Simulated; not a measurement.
# Run report: Al, geometry relaxation

Al (2 atoms in the cell), computed with DFT, LDA, plane waves, PAW, no spin polarisation.

Figures and captions count atoms from 1; the log counts them from 0 in places.

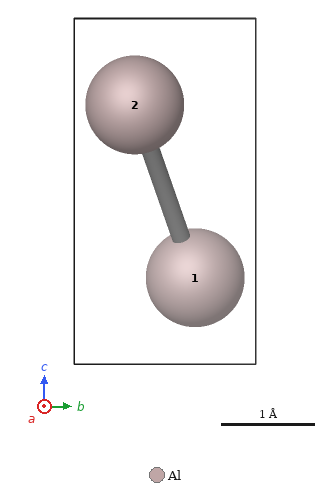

Figure 1. The input geometry (ball-and-stick view of the cell of the calculation, along the a axis; atoms are numbered from 1 in the order of the input). An atom can appear more than once, as a periodic image. Near neighbours in the periodic cell (some may lie outside the picture): Al has 12 Al at 2.26 to 2.28 Å.

Input
```yaml
crystal:
  lattice:
    - [2.2639462621, 0.0, 0.0]
    - [-1.1319731311, 1.9606349758, 0.0]
    - [0.0, 0.0, 3.7370344634]
  atoms:
    - { symbol: Al, position: [0.3333333333, 0.6666666667, 0.25] }
    - { symbol: Al, position: [0.6666666667, 0.3333333333, 0.75] }
kpoints:
  mp_grid: { grid: [15, 15, 8] }
scf:
  occupations: { method: fermi_dirac, width: 0.08 }
hamiltonian:
  xc: lda
  pseudopotentials: { kind: paw }
output:
  forces: true
  stress: true
  write_density: true
  write_potential: true
  elf: true
  volumetric_format: npy
relax:
  f_tol: 0.005
  max_steps: 30
  cell: { stress_tol: 0.49, fix: [volume] }
```

Hardware: 1 thread of Arm Neoverse V1, 112 GiB of memory available, shared host.

Run as:
```bash
dft run input.yaml --threads 1 --pin off --max-ram 2048MiB --backend cpu --events-out ev --progress --plain --runs-dir out
```

The program's output
```
Engine: dft, aarch64-unknown-linux-gnu
Pseudopotentials: kind: paw
Pseudopotential: Al, paw, valence charge 3, recommended cutoff 420 eV (normal), Al.paw
Functional definition: SPW92
  exchange = slater_x
  correlation = pw_c
Crystal: 2 atoms, lattice volume = 16.588 Å³
Basis set: ecut = 420 eV, 313 PW (Γ)
Bands: 7, of which v1, the nominal top of the filled ones, is band 3 counted from 1 (2 counted from 0)
Symmetry: 24 space group operations
Space group: P63/mmc (ITA 194), of the structure as read, at distance tolerance 2.6e-5 Å
k-points: 135 of 1800
Non-local potential: Al, projectors of the file, l = 0: 2, l = 1: 2, l = 2: 1
PAW form: soft (Blöchl's): semilocal exchange-correlation on the pseudo side does not see the compensation charge
PAW frozen core: Al, regenerated for the run's functional, and the local potential with it (the file was generated under x = pbe(κ = 0.804, μ = 0.2195149727645171), c = pbe(β = 0.06672455060314922))
PAW one-centre angular grid: Al, 110 points (default); XC on 64 Gauss nodes
Initial density: superposition of atomic densities (neutral atoms: chi_scale 0, normalization atom), corrected by the library's trained network
Initial wavefunctions: pseudopotential atomic-orbital guess
Functional: x = slater, c = lda
SCF iter   1: F=—  HF=-1020.043380 eV  |F-HF|=—  |Δ(HF+E_count)|=         —  Δρ=5.46e-3  dr2=3.26e-3  ethr=1.77e-3  ⟨swp⟩=6.4  Hψ=8646  notcnv=0
preconditioner: auto → none  [metal: Δε(μ)=0.063 eV  Ē_g=13.524 eV  σ=0.080 eV  W_gap=0.19  n_scr=2 (ndim 8)  ℏωp=22.3 eV  f_vac=0.000  D(μ)=0.56/eV (n_scr^D=2)  sad-step TF]
SCF iter   2: F=—  HF=-1020.043558 eV  |F-HF|=—  |Δ(HF+E_count)|=   1.78e-4  Δρ=3.37e-3  dr2=1.28e-3  ethr=5.43e-5  ⟨swp⟩=1.4  Hψ=2116  notcnv=0
SCF iter   3: F=—  HF=-1020.043317 eV  |F-HF|=—  |Δ(HF+E_count)|=   2.42e-4  Δρ=2.18e-4  dr2=5.56e-6  ethr=2.14e-5  ⟨swp⟩=1.6  Hψ=1125  notcnv=0
SCF iter   4: F=—  HF=-1020.043314 eV  |F-HF|=—  |Δ(HF+E_count)|=   2.77e-6  Δρ=5.40e-6  dr2=2.28e-9  ethr=9.26e-8  ⟨swp⟩=1.9  Hψ=1202  notcnv=0
iter 5 did not close the SCF: its close was put off for the readings that it lacked (scf_convergence_deferred on its scf_iter line)
SCF iter   5: F=-1020.043314 eV  HF=-1020.043314 eV  |F-HF|=3.97e-11  |Δ(HF+E_count)|=   2.72e-9  Δρ=7.59e-7  dr2=2.45e-11  ethr=3.80e-11  ⟨swp⟩=2.7  Hψ=1506  notcnv=0
SCF iter   6: F=-1020.043314 eV  HF=-1020.043314 eV  |F-HF|=1.14e-13  |Δ(HF+E_count)|=  3.58e-11  Δρ=6.00e-8  dr2=3.83e-13  ethr=1.00e-12  ⟨swp⟩=4.0  Hψ=3827  notcnv=0
SCF 1 converged in 6 iterations: F = -1020.043314 eV  dr2 = 3.83e-13
  greatest PAW one-centre occupation: 0.572 electrons in one spin orbital (limit 2), on the Al atom at site 1 (counted from 0), in its partial waves of l = 0
relax step   1: F+E_penalty+E_count = -1020.04331409 eV  Δ(F+E_penalty+E_count) = +0.000e0 eV  max|allowed force component| = 1.388e-17 eV/Å  Δτ_max = 0.0000 Å  P = +206.329 GPa  Ω = 16.588 Å³  fix = [volume]  reactions: volume +206.329 GPa  (6 SCF iters, accepted)
Initial density: handed on by an earlier stage of this run
Initial wavefunctions: those handed on with the density
iter 1 solved again at ethr=9.55e-7 eV; its pass at ethr=3.10e-3 eV (dr2=5.73e-5 eV) is discarded
SCF iter   1: F=—  HF=-1020.048624 eV  |F-HF|=—  |Δ(HF+E_count)|=         —  Δρ=6.66e-4  dr2=5.41e-5  ethr=9.55e-7  ⟨swp⟩=2.0  Hψ=9597  notcnv=0
preconditioner: auto → none  [metal: Δε(μ)=0.015 eV  Ē_g=13.512 eV  σ=0.080 eV  W_gap=0.05  n_scr=2 (ndim 8)  ℏωp=22.3 eV  f_vac=0.000  D(μ)=0.56/eV (n_scr^D=2)]
SCF iter   2: F=—  HF=-1020.048609 eV  |F-HF|=—  |Δ(HF+E_count)|=   1.50e-5  Δρ=2.76e-4  dr2=8.91e-6  ethr=9.01e-7  ⟨swp⟩=1.1  Hψ=963  notcnv=0
SCF iter   3: F=-1020.048606 eV  HF=-1020.048606 eV  |F-HF|=3.07e-9  |Δ(HF+E_count)|=   2.68e-6  Δρ=1.26e-5  dr2=7.91e-9  ethr=3.33e-9  ⟨swp⟩=6.6  Hψ=4662  notcnv=0
SCF 2 converged in 3 iterations: F = -1020.048606 eV  dr2 = 7.91e-9
relax step   2: F+E_penalty+E_count = -1020.04860648 eV  Δ(F+E_penalty+E_count) = -5.292e-3 eV  max|allowed force component| = 3.701e-17 eV/Å  Δτ_max = 0.0000 Å  P = +206.172 GPa  Ω = 16.588 Å³  energy of the carried Pulay correction = +7.820e-6 eV  fix = [volume]  reactions: volume +206.172 GPa  (3 SCF iters, dr2 threshold 2.00e-7 eV, accepted)
iter 1 solved again at ethr=9.93e-7 eV; its pass at ethr=3.10e-3 eV (dr2=5.96e-5 eV) is discarded
SCF iter   1: F=—  HF=-1020.050563 eV  |F-HF|=—  |Δ(HF+E_count)|=         —  Δρ=6.85e-4  dr2=5.62e-5  ethr=9.93e-7  ⟨swp⟩=2.0  Hψ=9633  notcnv=0
preconditioner: auto → none  [metal: Δε(μ)=0.053 eV  Ē_g=13.503 eV  σ=0.080 eV  W_gap=0.16  n_scr=2 (ndim 8)  ℏωp=22.3 eV  f_vac=0.000  D(μ)=0.56/eV (n_scr^D=2)]
SCF iter   2: F=—  HF=-1020.050548 eV  |F-HF|=—  |Δ(HF+E_count)|=   1.50e-5  Δρ=2.86e-4  dr2=9.41e-6  ethr=9.37e-7  ⟨swp⟩=1.1  Hψ=959  notcnv=0
SCF iter   3: F=-1020.050545 eV  HF=-1020.050545 eV  |F-HF|=3.77e-9  |Δ(HF+E_count)|=   2.68e-6  Δρ=1.31e-5  dr2=8.77e-9  ethr=3.33e-9  ⟨swp⟩=6.7  Hψ=4652  notcnv=0
SCF 3 converged in 3 iterations: F = -1020.050545 eV  dr2 = 8.77e-9
relax step   3: F+E_penalty+E_count = -1020.05054549 eV  Δ(F+E_penalty+E_count) = -1.939e-3 eV  max|allowed force component| = 2.313e-17 eV/Å  Δτ_max = 0.0000 Å  P = +206.051 GPa  Ω = 16.588 Å³  energy of the carried Pulay correction = +1.556e-5 eV  fix = [volume]  reactions: volume +206.051 GPa  (3 SCF iters, dr2 threshold 2.00e-7 eV, accepted)
iter 1 solved again at ethr=1.87e-8 eV; its pass at ethr=3.10e-3 eV (dr2=1.12e-6 eV) is discarded
SCF iter   1: F=—  HF=-1020.050579 eV  |F-HF|=—  |Δ(HF+E_count)|=         —  Δρ=9.72e-5  dr2=1.06e-6  ethr=1.87e-8  ⟨swp⟩=1.9  Hψ=9382  notcnv=0
preconditioner: auto → none  [metal: Δε(μ)=0.065 eV  Ē_g=13.501 eV  σ=0.080 eV  W_gap=0.20  n_scr=2 (ndim 8)  ℏωp=22.3 eV  f_vac=0.000  D(μ)=0.56/eV (n_scr^D=2)]
SCF iter   2: F=-1020.050579 eV  HF=-1020.050579 eV  |F-HF|=5.22e-8  |Δ(HF+E_count)|=   2.46e-7  Δρ=4.16e-5  dr2=1.82e-7  ethr=3.33e-9  ⟨swp⟩=6.1  Hψ=4331  notcnv=0
SCF 4 converged in 2 iterations: F = -1020.050579 eV  dr2 = 1.82e-7
relax step   4: F+E_penalty+E_count = -1020.05057857 eV  Δ(F+E_penalty+E_count) = -3.308e-5 eV  max|allowed force component| = 4.626e-17 eV/Å  Δτ_max = 0.0000 Å  P = +206.037 GPa  Ω = 16.588 Å³  energy of the carried Pulay correction = +1.660e-5 eV  fix = [volume]  reactions: volume +206.037 GPa  (2 SCF iters, dr2 threshold 2.00e-7 eV, accepted)
Initial wavefunctions: pseudopotential atomic-orbital guess (no wavefunctions were taken with the density)
iter 1 solved again at ethr=4.82e-9 eV; its pass at ethr=3.10e-3 eV (dr2=2.89e-7 eV) is discarded
SCF iter   1: F=—  HF=-1020.050607 eV  |F-HF|=—  |Δ(HF+E_count)|=         —  Δρ=4.74e-5  dr2=1.93e-7  ethr=4.82e-9  ⟨swp⟩=4.5  Hψ=12021  notcnv=0
SCF iter   2: F=—  HF=-1020.050606 eV  |F-HF|=—  |Δ(HF+E_count)|=   7.91e-8  Δρ=2.13e-5  dr2=3.43e-8  ethr=3.22e-9  ⟨swp⟩=1.1  Hψ=960  notcnv=0
SCF iter   3: F=-1020.050606 eV  HF=-1020.050606 eV  |F-HF|=6.28e-11  |Δ(HF+E_count)|=  7.31e-10  Δρ=1.29e-6  dr2=5.01e-11  ethr=3.20e-11  ⟨swp⟩=7.8  Hψ=6533  notcnv=0
SCF 5 converged in 3 iterations: F = -1020.050606 eV  dr2 = 5.01e-11
relax step   5: F+E_penalty+E_count = -1020.05060646 eV  Δ(F+E_penalty+E_count) = -2.788e-5 eV  max|allowed force component| = 4.626e-17 eV/Å  Δτ_max = 0.0000 Å  P = +206.040 GPa  Ω = 16.588 Å³  fix = [volume]  reactions: volume +206.040 GPa  stress off target by 1.04e-1 GPa on what of the cell is left free  SCF on the basis re-selected at this cell (its energy is not comparable with the rows above)  (3 SCF iters)
```

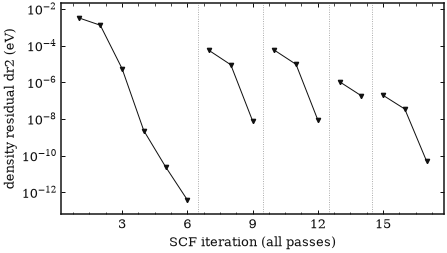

Figure 2. Convergence of the self-consistent field: density residual dr2 against the SCF iteration. The dotted lines part the SCF passes of the relaxation: geometry steps, rejected trials and re-solves on a re-selected basis. The 5 passes take 2 to 6 iterations each, 17 in all.

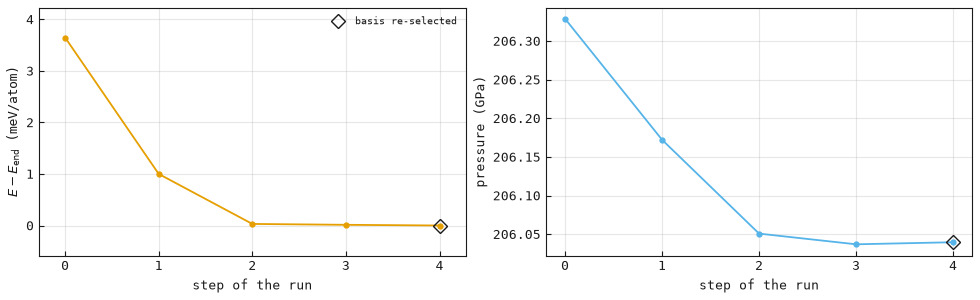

Figure 3. Progress of the relaxation, step by step (the first geometry is step 0 here and step 1 in the log).

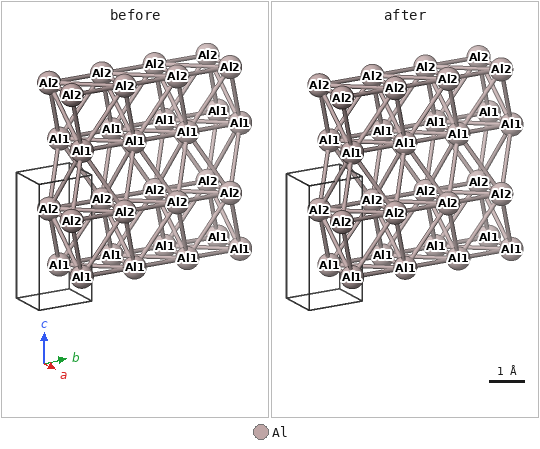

Figure 4. Before (left) and after (right) the relaxation, at one scale (ball-and-stick view of the cell of the calculation, repeated 2 × 4 × 2, seen slightly off an axis). Over 3 geometry steps the energy falls by 3.6 meV per atom. All forces vanish by symmetry, so only the cell relaxes. The pressure goes from 206.33 to 206.04 GPa. The atoms keep their places relative to the cell (all moves are under 0.005 Å). The drawn cell changes at constant volume: a = b 2.264 → 2.277 Å (+0.6 %), c 3.737 → 3.696 Å (−1.1 %). Among the contacts that change: Al1–Al2 2.280 → 2.268 Å, Al1–Al1 2.264 → 2.277 Å. The space group stays P6_3/mmc (No. 194). A last SCF at the same geometry on a re-selected plane-wave basis shifts the energy by next to nothing (0.0 meV per atom). (Atoms are counted from 1 in the order of the input.)

```
basis re-selected at this cell: Δ(F+E_penalty+E_count) = -2.788e-5 eV, ΔP = +0.003 GPa vs the last step (what re-selecting the basis moved, of the pressure what is left beyond the Pulay correction that the steps carried, after the strain that the cell walked since its last selection, with what the two solves' SCF thresholds leave and, on support functions, any second-order correction that the steps lacked; it is no measure of the basis error at this ecutwfc). This SCF's stress stands 1.04e-1 GPa from its target on what of the cell is left free (relax.cell.stress_tol is 4.90e-1 GPa) and its largest allowed force component is 4.63e-17 eV/Å (relax.f_tol is 5.00e-3 eV/Å): within both
SCF converged after 3 iterations
Free energy (F): -1020.050606 eV
Harris-Foulkes:  -1020.050606 eV  (|F-HF|=6.28e-11)
Internal energy: -1020.038990 eV  (E = F + TS)
E sigma→0 (E₀):  -1020.044798 eV
Entropy (-TS):   -0.011617 eV (-5.808 meV/atom)
Fermi energy:    16.939625 eV
--- Per-component energies (eV) ---
  E_band       = 62.783322
  E_kinetic    = 74.796871
  E_local      = 39.874867  (includes V_loc(G=0)·N_el)
  E_nonlocal   = 29.964763
  E_hartree    = 1.008789
  E_xc         = -89.690486
  E_vxc        = -71.979683  (∫ρ·V_xc dr)
  E_paw        = -891.195348  (= ΣΔE_a)
  E_vpaw       = -11.891059  (= ΣTr[D̂ρ^β])
  E_aug_tail   = -0.000014  (compensation charges beyond the density's cutoff)
  E_ewald      = -184.909865
  E_core_change = 0.111433  (= ΣΔE_core)
  E_smearing   = -0.011617  (= −TS)
  E_closure    = -0.000000  (closes the sum)
  Σ components = -1020.050606   (vs F -1020.050606, Δ=0.00e0)
--- Forces (eV/Å), atoms counted from 1 ---
  atom   1  Al    -0.00000000    -0.00000000    -0.00000000
  atom   2  Al    -0.00000000     0.00000000     0.00000000
  max |Σ_I F_I| component: 3.24e-17 eV/Å
--- Stress (GPa, compression-positive) ---
      206.091580      -0.000000      -0.000000
        0.000000     206.091580       0.000000
       -0.000000       0.000000     205.935677
  P = ⅓ Tr σ = 206.0396 GPa (2060.396 kbar)
--- Band table (eV; the first three rows and the last of 135) ---
  k-point 0: bands = ["0.5121", "9.6902", "11.6298", "31.9026", "31.9026", "33.1597", "33.7531"]
  k-point 1: bands = ["0.6799", "8.2028", "13.3644", "31.9222", "31.9666", "31.9666", "33.6850"]
  k-point 2: bands = ["1.1806", "6.2850", "16.0270", "28.9550", "32.1534", "32.1534", "33.4850"]
  k-point 134: bands = ["13.2328", "13.2328", "13.6533", "13.6533", "17.5787", "17.5787", "32.5888"]
--- Relaxed structure (4 steps of the walk, 4 accepted, 1 SCFs on fresh bases) ---
  F+E_penalty+E_count = -1020.05060646 eV   max|allowed force component| = 4.626e-17 eV/Å   (the final SCF, on the basis selected at the relaxed cell)
  cell:  # Å, volume = 16.5878 Å³
    - [2.2765898919242793, 2.9028653345791982e-11, -8.833247290634492e-34]
    - [-1.1382949459872793, 1.971584680390781, 1.2066440197111866e-33]
    - [-1.458080083512257e-33, 1.458080083512257e-33, 3.695640557652938]
  atoms:
    - { symbol: Al, position: [0.33333333333333326, 0.6666666666666666, 0.24999999999999997] }
    - { symbol: Al, position: [0.6666666666666666, 0.3333333333333333, 0.7499999999999998] }
```

File rho_z.tsv
```
# z_ang	rho[e/angstrom^3]
# format = dft-planar-average/11
# lattice	2.276589892	0.000000000	-0.000000000
# lattice	-1.138294946	1.971584680	0.000000000
# lattice	-0.000000000	0.000000000	3.695640558
# sites	2
# site	13	-0.000000000	1.314389787	0.923910139
# site	13	1.138294946	0.657194893	2.771730418
0.000000	4.097213e-1
0.147826	4.035140e-1
0.295651	3.858952e-1
0.443477	3.620851e-1
0.591302	3.400015e-1
0.739128	3.251322e-1
0.886954	3.187592e-1
1.034779	3.208867e-1
1.182605	3.315109e-1
1.330431	3.503777e-1
1.478256	3.742679e-1
1.626082	3.959264e-1
1.773907	4.081656e-1
1.921733	4.081656e-1
2.069559	3.959264e-1
2.217384	3.742679e-1
2.365210	3.503777e-1
2.513036	3.315109e-1
2.660861	3.208867e-1
2.808687	3.187592e-1
2.956512	3.251322e-1
3.104338	3.400015e-1
3.252164	3.620851e-1
3.399989	3.858952e-1
3.547815	4.035140e-1
```

File v_z.tsv
```
# z_ang	v_es[eV]	v_tot[eV]
# format = dft-planar-average/11
# xc	lda
# density_cutoff_ev	1680
# datasets	Al=:simpson_from_first_knot:soft:shift=-2310594
# lattice	2.276589892	0.000000000	-0.000000000
# lattice	-1.138294946	1.971584680	0.000000000
# lattice	-0.000000000	0.000000000	3.695640558
# sites	2
# site	13	-0.000000000	1.314389787	0.923910139
# site	13	1.138294946	0.657194893	2.771730418
0.000000	9.742530e0	-2.327350e0
0.147826	8.874207e0	-3.207590e0
0.295651	7.068444e0	-5.122870e0
0.443477	5.569291e0	-6.969191e0
0.591302	4.834538e0	-8.209625e0
0.739128	4.621609e0	-8.844633e0
0.886954	4.587590e0	-9.069372e0
1.034779	4.595541e0	-8.998104e0
1.182605	4.688431e0	-8.590193e0
1.330431	5.111714e0	-7.675026e0
1.478256	6.229928e0	-6.102805e0
1.626082	7.999038e0	-4.114985e0
1.773907	9.509186e0	-2.562637e0
1.921733	9.509186e0	-2.562637e0
2.069559	7.999038e0	-4.114985e0
2.217384	6.229928e0	-6.102805e0
2.365210	5.111714e0	-7.675026e0
2.513036	4.688431e0	-8.590193e0
2.660861	4.595541e0	-8.998104e0
2.808687	4.587590e0	-9.069372e0
2.956512	4.621609e0	-8.844633e0
3.104338	4.834538e0	-8.209625e0
3.252164	5.569291e0	-6.969191e0
3.399989	7.068444e0	-5.122870e0
3.547815	8.874207e0	-3.207590e0
```

Trajectory as extended XYZ (Å, eV, eV/Å), 5 frames, from step=1 to step=5
```
2
Lattice="2.2639 0.0000 0.0000 -1.1320 1.9606 0.0000 0.0000 0.0000 3.7370" Properties=species:S:1:pos:R:3:forces:R:3 step=1 energy=-1020.04331 pressure_GPa=206.33
Al    0.0000    1.3071    0.9343    0.0000   0.0000   0.0000
Al    1.1320    0.6535    2.8028    0.0000   0.0000   0.0000
2
Lattice="2.2699 0.0000 0.0000 -1.1349 1.9658 0.0000 0.0000 0.0000 3.7175" Properties=species:S:1:pos:R:3:forces:R:3 step=2 energy=-1020.04861 pressure_GPa=206.17
Al    0.0000    1.3105    0.9294    0.0000   0.0000   0.0000
Al    1.1349    0.6553    2.7881    0.0000   0.0000   0.0000
2
Lattice="2.2758 0.0000 0.0000 -1.1379 1.9709 0.0000 0.0000 0.0000 3.6982" Properties=species:S:1:pos:R:3:forces:R:3 step=3 energy=-1020.05055 pressure_GPa=206.05
Al    0.0000    1.3139    0.9246    0.0000   0.0000   0.0000
Al    1.1379    0.6570    2.7737    0.0000   0.0000   0.0000
2
Lattice="2.2766 0.0000 0.0000 -1.1383 1.9716 0.0000 0.0000 0.0000 3.6956" Properties=species:S:1:pos:R:3:forces:R:3 step=4 energy=-1020.05058 pressure_GPa=206.04
Al    0.0000    1.3144    0.9239    0.0000   0.0000   0.0000
Al    1.1383    0.6572    2.7717    0.0000   0.0000   0.0000
2
Lattice="2.2766 0.0000 0.0000 -1.1383 1.9716 0.0000 0.0000 0.0000 3.6956" Properties=species:S:1:pos:R:3:forces:R:3 step=5 energy=-1020.05061 pressure_GPa=206.04
Al    0.0000    1.3144    0.9239    0.0000   0.0000   0.0000
Al    1.1383    0.6572    2.7717    0.0000   0.0000   0.0000
```

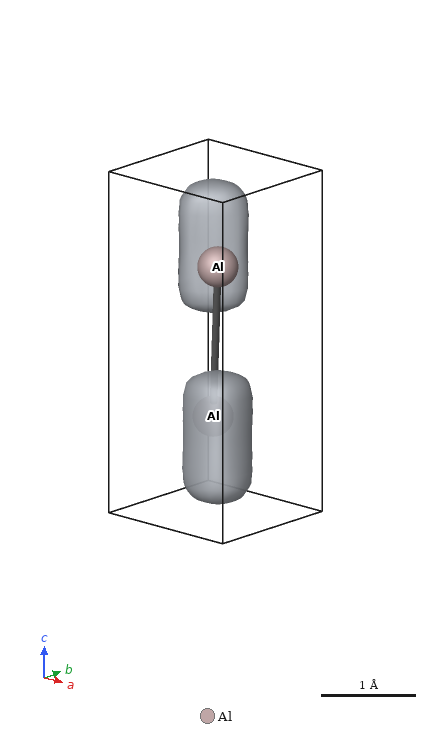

Figure 5. Isosurface of the ELF at 0.7 (grey), seen at an oblique angle. Only the valence region is drawn (cores and ρ < 0.01 e/Å³ removed). Sticks mark near contacts. The outline is the cell set on symmetry axes. Along the contacts the grid gives the following. Al–Al (2.27 Å): the ELF peaks at about 0.60 between the atoms. Core electrons are frozen (PAW), so the fields are smoothed inside the atomic spheres.

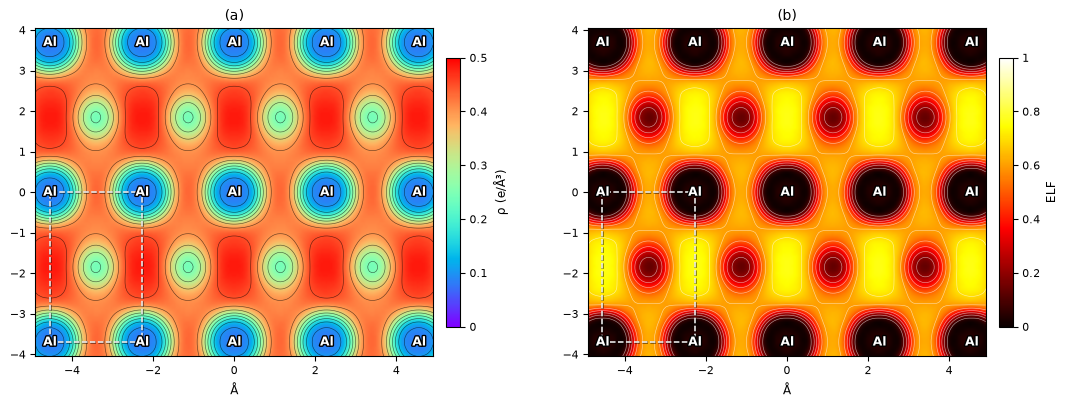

Figure 6. (a) valence pseudo-density; (b) ELF on the (010) plane of the conventional cell. Atoms in the plane: Al. Al–Al (2.28 Å): ρ is about 0.43 e/Å³ halfway, a local maximum along the line; the ELF peaks at about 0.60 between the atoms. Away from the nuclei the density in this plane falls to 0.37 e/Å³ at its lowest.

Summary

| quantity | value |
| --- | --- |
| outcome | converged |
| space group (tolerance 0.01 Å) | P6₃/mmc (194) |
| electrons treated | 6 |
| free energy | −1020.0506 eV |
| Fermi energy | 16.940 eV |
| pressure | 206.04 GPa |
| final volume | 16.59 Å³ |
| largest force (length of the vector) at the end | under 0.001 eV/Å |
| final cell | a = 2.277 Å, b = 2.277 Å, c = 3.696 Å, α = 90.00°, β = 90.00°, γ = 120.00° |
| wall time | 6.3 s |
| peak memory | 0.28 GiB |

Notes

Settings chosen away from the usual ones: hamiltonian.xc = "lda". The cell is under a pressure of 206 GPa at this level, so it is not at its equilibrium volume.
